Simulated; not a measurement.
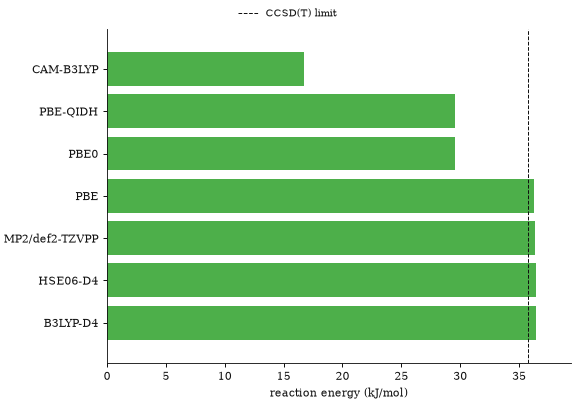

Electronic reaction energy of CH₆GaOSb ([CH3][Sb]([OH])[GaH2]) + H₂ ([H][H]) → CH₅OSb ([CH3][SbH][OH]) + GaH₃ ([GaH3]) (SMILES in brackets) at several levels (functionals in def2-TZVPP unless a basis is named), isolated molecules at PBE0-D4 triple-zeta geometries, minima by their frequencies, no zero-point or thermal terms. The line is frozen-core CCSD(T) at the basis limit (MP2 extrapolated from triple and quadruple zeta, plus CCSD(T) less MP2 in a smaller set). PBE-QIDH holds a correlation term that converges slowly with the basis, so part of the distance to the limit is basis error. No dispersion term is added to CAM-B3LYP, PBE-QIDH, PBE0 and PBE. The distance of MP2/def2-TZVPP to the limit includes basis error. Core potentials past Kr. The limit lies 8.1 kJ/mol from CCSD(T)/def2-TZVPP, so the line itself is uncertain by a part of that.

Which level comes closest to the line (CCSD(T) limit), and which misses most?

Closest PBE (36.3 kJ/mol), against 35.7 kJ/mol; farthest CAM-B3LYP (16.7 kJ/mol).

What do zero-point energy and temperature add?

Zero-point change 6.6 kJ/mol; at 298.15 K and 1 bar the CCSD(T) limit plus thermal terms gives an enthalpy of reaction of 36.2 and a free energy of 32.7 kJ/mol (harmonic PBE0-D4 modes, ideal gas).

Note: no scalar relativity up to krypton; outer-core shells are correlated without core-valence functions, which makes the correlated values less sure; spin-orbit coupling is left out, and with Sb it can shift these values.
